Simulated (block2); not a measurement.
# [GeH3]− (SMILES [GeH3-]) at DMRG/STO-3G

Aim: the energy change on altering one bond length of [GeH3]− at DMRG/STO-3G, from 2 runs. 

The calculation is run with block2 0.5.4.

3 further runs of the same task are left out: 3 set aside as unsound or not needed.

## Step 1: The molecule

The species is [GeH3]− (4 atoms), meant as a singlet with charge -1. SMILES: `[GeH3-]`. The shape comes from GFN2-xTB, which is rough for such elements, and wasn't checked as a minimum.

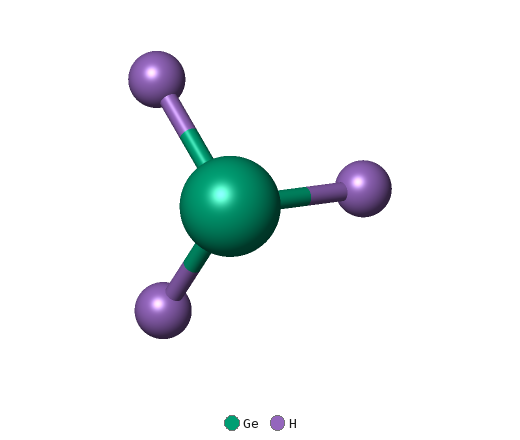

Viewed from a chosen angle; germanium teal, hydrogen purple.

## Step 2: The energy at DMRG/STO-3G

Input file make_fcidump.py:

```python
from pyscf import ao2mo, cc, dft, gto, mcscf, mp, scf
from pyscf.tools import fcidump

geom = """
Ge     0.468920    -0.274960    -0.542070
H      0.935040     0.154290     1.089240
H     -0.940860    -1.090590     0.102250
H     -0.463100     1.211260    -0.649430
"""
mol = gto.M(
    atom=geom,
    basis="sto-3g",
    charge=-1,
    verbose=3,
)
print("basis functions                = %d" % (mol.nao))
mf = scf.RHF(mol)
mf.conv_tol = 1e-10
mf.max_cycle = 200
mf.kernel()
if not mf.converged:
    mf = mf.newton().run(mf.mo_coeff, mf.mo_occ)
print(f"SCF energy                     = {mf.e_tot:.10f}")
# MP2, CCSD and CCSD(T) with the same frozen core
ref = mf
pt = mp.MP2(ref, frozen=9).run()
mycc = cc.CCSD(ref, frozen=9)
mycc.max_cycle = 150
mycc.kernel()
print("MP2 total energy               = %.10f" % (pt.e_tot))
if mycc.converged:
    print(f"CCSD total energy              = {mycc.e_tot:.10f}")
    print(f"E(CCSD(T))                     = {mycc.e_tot + mycc.ccsd_t():.10f}")
    print("T1 diagnostic                  = %.4f" % (mycc.get_t1_diagnostic()))
# a few density functionals on the same geometry and basis
ks = dft.RKS(mol, xc="lda,vwn5").set(conv_tol=1e-9, verbose=3).run()
if ks.converged:
    print(f"E(SVWN5)                       = {ks.e_tot:.8f}")
ks = dft.RKS(mol, xc="m06l").set(conv_tol=1e-9, verbose=3).run()
if ks.converged:
    print("E(M06-L)                       = %.8f" % (ks.e_tot))
ks = dft.RKS(mol, xc="pbe").set(conv_tol=1e-9, verbose=3).run()
if ks.converged:
    print(f"E(PBE)                         = {ks.e_tot:.8f}")
ks = dft.RKS(mol, xc="hse06").set(conv_tol=1e-9, verbose=3).run()
if ks.converged:
    print(f"E(HSE06)                       = {ks.e_tot:.8f}")
# rotate to MP2 natural orbitals
occ_no, mo = mcscf.addons.make_natural_orbitals(mp.MP2(mf, frozen=9).run())
mf.mo_coeff = mo
# write the integrals of the correlated orbitals
cas = mcscf.CASCI(mf, 12, 18)
h1, ecore = cas.get_h1eff()
fcidump.from_integrals("FCIDUMP", h1, cas.get_h2eff(), 12, 18, nuc=ecore, ms=0)
# exact diagonalisation in the same space
ci = mcscf.CASCI(mf, 12, (9, 9))
ci.fix_spin_(ss=0)
ci.fcisolver.conv_tol = 1e-10
ci.fcisolver.max_cycle = 200
ci.kernel()
print("FCI energy                     = %.10f" % (ci.e_tot))
```

Input file input.conf:

```
sym c1
orbitals FCIDUMP
nelec 18
spin 0
irrep 1
occ 2 2 2 2 2 2 2 2 2 0 0 0
cbias 0.1
schedule
0 50 1E-08 1E-04
3 100 1E-08 1E-05
7 100 1E-09 0.0
end
maxiter 13
sweep_tol 1E-06
fiedler
mem 1g
num_thrds 1
prefix ./tmp
outputlevel 1
onepdm
```

Run with:

```console
$ python make_fcidump.py && block2main input.conf
```

Log:

```text
$ python make_fcidump.py
basis functions                = 21
converged SCF energy = -2053.23666034963
SCF energy                     = -2053.2366603496
E(RMP2) = -2053.28187716062  E_corr = -0.0452168109896179
E(SCS-RMP2) = -2053.29049593433  E_corr = -0.0538355846990043
E(CCSD) = -2053.305987655691  E_corr = -0.06932730606410997
MP2 total energy               = -2053.2818771606
CCSD total energy              = -2053.3059876557
CCSD(T) correction = -0.000224363461354832
E(CCSD(T))                     = -2053.3062120192
T1 diagnostic                  = 0.0081
converged SCF energy = -2051.20926545128
E(SVWN5)                       = -2051.20926545
converged SCF energy = -2054.68431310221
E(M06-L)                       = -2054.68431310
converged SCF energy = -2054.23512899312
E(PBE)                         = -2054.23512899
converged SCF energy = -2054.40656820594
E(HSE06)                       = -2054.40656821
E(RMP2) = -2053.28187716062  E_corr = -0.0452168109896179
E(SCS-RMP2) = -2053.29049593433  E_corr = -0.0538355846990043
CASCI E = -2053.30625943807  E(CI) = -105.850057576827  S^2 = 0.0000000
FCI energy                     = -2053.3062594381

$ block2main input.conf

[... 32 lines left out ...]
integral sym error =            0
[... 36 lines left out ...]
Sweep =    7 | Direction = backward | Bond dimension =  100 | Noise =  0.00e+00 | Dav threshold =  1.00e-09
Time elapsed =      4.209 | E =   -2053.3062594350 | DE = -3.02e-09 | DW = 3.17532e-09

Final canonical form =  CRRRRRRRRRRR 0
DMRG Energy = -2053.306259434952608
npdm string = ['(C+D)0']

Build NPDM MPO | Nsites =    12 | Nmaxops =  2 | SymbolFree = T | Cutoff = 0.00e+00
 Site =     0 /    12 .. L =        4 R =        1 M =            0 Tmid = 0.000 T = 0.000
 Site =     1 /    12 .. L =        4 R =       23 M =           23 Tmid = 0.000 T = 0.000
 Site =     2 /    12 .. L =        4 R =       21 M =           21 Tmid = 0.000 T = 0.000
 Site =     3 /    12 .. L =        4 R =       19 M =           19 Tmid = 0.000 T = 0.000
 Site =     4 /    12 .. L =        4 R =       17 M =           17 Tmid = 0.000 T = 0.000
 Site =     5 /    12 .. L =        4 R =       15 M =           15 Tmid = 0.000 T = 0.000
 Site =     6 /    12 .. L =        4 R =       13 M =           13 Tmid = 0.000 T = 0.000
 Site =     7 /    12 .. L =        4 R =       11 M =           11 Tmid = 0.000 T = 0.000
 Site =     8 /    12 .. L =        4 R =        9 M =            9 Tmid = 0.000 T = 0.000
 Site =     9 /    12 .. L =        4 R =        7 M =            7 Tmid = 0.000 T = 0.000
 Site =    10 /    12 .. L =        4 R =        5 M =            5 Tmid = 0.000 T = 0.000
 Site =    11 /    12 .. L =        1 R =        4 M =            4 Tmid = 0.000 T = 0.000
Ttotal =      0.000

Expectation | Direction =  forward | BRA bond dimension =  100 | KET bond dimension =  100
Time elapsed =      0.064
NPDM Sorting | Nsites =    12 | Nmaxops =  2 | DotSite = 2 | SymbolFree = T | Compressed = T | LowMem = F | Mem = 1.12 KB
Ttotal =      0.000

DMRG OCC =   2.000 2.000 2.000 2.000 2.000 1.990 1.959 1.955 1.955 0.051 0.051 0.040
```

Run time: 15 s. Hardware: 1 thread of Arm Neoverse N1, shared host; peak memory 0.19 GiB.

## Step 3: The distorted shape: the energy at DMRG/STO-3G

Input file make_fcidump.py:

```python
from pyscf import ao2mo, cc, dft, gto, mcscf, mp, scf
from pyscf.tools import fcidump

geom = """
Ge
H 1 1.750056
H 1 1.751537 2 89.18034
H 1 3.8666 2 89.47116 3 89.4014
"""
mol = gto.M(
    atom=geom,
    basis="sto-3g",
    charge=-1,
    spin=0,
    verbose=4,
)
print("basis functions = %d" % (mol.nao))
mf = scf.RHF(mol)
mf.conv_tol = 1e-10
mf.max_cycle = 200
mf.kernel()
if not mf.converged:
    mf = mf.newton().run(mf.mo_coeff, mf.mo_occ)
print("SCF energy = %.10f" % (mf.e_tot))
ref = mf
pt = mp.MP2(ref, frozen=9).run()
mycc = cc.CCSD(ref, frozen=9)
mycc.max_cycle = 150
mycc.kernel()
print(f"E(MP2) = {pt.e_tot:.10f}")
if mycc.converged:
    print("E(CCSD) = %.10f" % (mycc.e_tot))
    print(f"E(CCSD(T)) = {mycc.e_tot + mycc.ccsd_t():.10f}")
    print(f"T1 = {mycc.get_t1_diagnostic():.4f}")
ks = dft.RKS(mol, xc="lda,vwn5").set(conv_tol=1e-9, verbose=3).run()
if ks.converged:
    print("E(SVWN5) = %.8f" % (ks.e_tot))
ks = dft.RKS(mol, xc="m06l").set(conv_tol=1e-9, verbose=3).run()
if ks.converged:
    print("E(M06-L) = %.8f" % (ks.e_tot))
ks = dft.RKS(mol, xc="pbe").set(conv_tol=1e-9, verbose=3).run()
if ks.converged:
    print(f"E(PBE) = {ks.e_tot:.8f}")
ks = dft.RKS(mol, xc="hse06").set(conv_tol=1e-9, verbose=3).run()
if ks.converged:
    print("E(HSE06) = %.8f" % (ks.e_tot))
occ_no, mo = mcscf.addons.make_natural_orbitals(mp.MP2(mf, frozen=9).run())
mf.mo_coeff = mo
cas = mcscf.CASCI(mf, 12, 18)
h1, ecore = cas.get_h1eff()
fcidump.from_integrals("FCIDUMP", h1, cas.get_h2eff(), 12, 18, nuc=ecore, ms=0)
ci = mcscf.CASCI(mf, 12, (9, 9))
ci.fix_spin_(ss=0)
ci.fcisolver.conv_tol = 1e-10
ci.fcisolver.max_cycle = 200
ci.kernel()
print(f"exact diagonalisation = {ci.e_tot:.10f}")
```

Input file input.conf:

```
sym c1
orbitals FCIDUMP
nelec 18
spin 0
irrep 1
occ 2 2 2 2 2 2 2 2 2 0 0 0
cbias 0.2
schedule
0 25 1E-08 1E-03
2 50 1E-08 1E-04
4 75 1E-08 1E-04
6 100 1E-08 1E-05
10 100 1E-09 0.0
end
maxiter 16
sweep_tol 1E-06
gaopt default
mem 2g
num_thrds 1
prefix ./tmp
outputlevel 1
```

Run with:

```console
$ python make_fcidump.py && block2main input.conf
```

Log:

```text
$ python make_fcidump.py

[INPUT] verbose = 4
[INPUT] num. atoms = 4
[INPUT] num. electrons = 36
[INPUT] charge = -1
[INPUT] spin (= nelec alpha-beta = 2S) = 0
[INPUT] symmetry False subgroup None
[INPUT] Mole.unit = angstrom
[INPUT] Symbol           X                Y                Z      unit          X                Y                Z       unit  Magmom
[INPUT]  1 Ge     0.000000000000   0.000000000000   0.000000000000 AA    0.000000000000   0.000000000000   0.000000000000 Bohr   0.0
[INPUT]  2 H      1.750056000000   0.000000000000   0.000000000000 AA    3.307126542652   0.000000000000   0.000000000000 Bohr   0.0
[INPUT]  3 H      0.025056223352   0.000000000000   1.751357772712 AA    0.047349399851   0.000000000000   3.309586536555 Bohr   0.0
[INPUT]  4 H      0.035688208234   3.866224286829   0.040394006069 AA    0.067440939439   7.306105038249   0.076333608544 Bohr   0.0

nuclear repulsion = 24.188986469059
number of shells = 11
number of NR pGTOs = 63
number of NR cGTOs = 21
basis = sto-3g
ecp = {}
CPU time:         0.71
basis functions = 21

[... 47 lines left out ...]
converged SCF energy = -2052.98804995288
SCF energy = -2052.9880499529
[... 22 lines left out ...]
Init t2, MP2 energy = -2053.07451459571  E_corr(MP2) -0.0864646428377822
[... 51 lines left out ...]
CCSD converged
[... 15 lines left out ...]
SCF not converged.
SCF energy = -2050.86348769157
[... 9 lines left out ...]
SCF not converged.
SCF energy = -2052.74773556416
[... 9 lines left out ...]
SCF not converged.
SCF energy = -2052.32582778692
[... 9 lines left out ...]
converged SCF energy = -2054.20364205949
[... 15 lines left out ...]
sorting_mo_energy = False
[... 14 lines left out ...]
CASCI converged
[... 38 lines left out ...]
integral sym error =            0
[... 21 lines left out ...]
Sweep =    2 | Direction =  forward | Bond dimension =   50 | Noise =  1.00e-04 | Dav threshold =  1.00e-08
Time elapsed =      0.724 | E =   -2053.1451292520 | DE = -1.21e-04 | DW = 1.13490e-06

Sweep =    3 | Direction = backward | Bond dimension =   50 | Noise =  1.00e-04 | Dav threshold =  1.00e-08
Time elapsed =      1.012 | E =   -2053.1451329729 | DE = -3.72e-06 | DW = 8.66195e-07

Sweep =    4 | Direction =  forward | Bond dimension =   75 | Noise =  1.00e-04 | Dav threshold =  1.00e-08
Time elapsed =      1.371 | E =   -2053.1451336327 | DE = -6.60e-07 | DW = 2.10528e-07

Sweep =    5 | Direction = backward | Bond dimension =   75 | Noise =  1.00e-04 | Dav threshold =  1.00e-08
Time elapsed =      1.778 | E =   -2053.1451337191 | DE = -8.64e-08 | DW = 1.66004e-07

Sweep =    6 | Direction =  forward | Bond dimension =  100 | Noise =  1.00e-05 | Dav threshold =  1.00e-08
Time elapsed =      2.299 | E =   -2053.1451337563 | DE = -3.72e-08 | DW = 1.25850e-08

Sweep =    7 | Direction = backward | Bond dimension =  100 | Noise =  1.00e-05 | Dav threshold =  1.00e-08
Time elapsed =      2.874 | E =   -2053.1451337685 | DE = -1.21e-08 | DW = 1.10800e-08

Sweep =    8 | Direction =  forward | Bond dimension =  100 | Noise =  1.00e-05 | Dav threshold =  1.00e-08
Time elapsed =      3.397 | E =   -2053.1451337684 | DE = 5.63e-11 | DW = 1.20202e-08

Sweep =    9 | Direction = backward | Bond dimension =  100 | Noise =  1.00e-05 | Dav threshold =  1.00e-08
Time elapsed =      3.970 | E =   -2053.1451337685 | DE = -6.85e-11 | DW = 1.10129e-08

Sweep =   10 | Direction =  forward | Bond dimension =  100 | Noise =  0.00e+00 | Dav threshold =  1.00e-09
Time elapsed =      4.526 | E =   -2053.1451337692 | DE = -6.77e-10 | DW = 7.51689e-10

Final canonical form =  LLLLLLLLLLLC 10
DMRG Energy = -2053.145133769156473
```

Run time: 37 s. Hardware: 1 thread of Arm Neoverse N1, shared host; peak memory 0.19 GiB.

## Step 4: Summary of results

Level: DMRG/STO-3G, 9 core orbitals frozen.

```
                                                          quantity           value
                                  run 1, DMRG/STO-3G: total energy  -2053.30626 Eh
                run 1, DMRG/STO-3G: T1 diagnostic of the CCSD step           0.008
                                     distorted shape: total energy  -2053.14513 Eh
                   distorted shape: T1 diagnostic of the CCSD step           0.127
energy change with the Ge1–H4 bond stretched from 1.758 to 3.867 Å        4.384 eV
```

What this shows: With the Ge1–H4 bond stretched from 1.758 to 3.867 Å the energy rises by 4.38 eV (423 kJ/mol). The first shape isn't relaxed at this level, so the change isn't measured from a minimum. The minimal basis adds a large error of its own. The T1 diagnostic (distorted shape) of 0.127 is above the customary mark for such species, so a single reference may not serve.
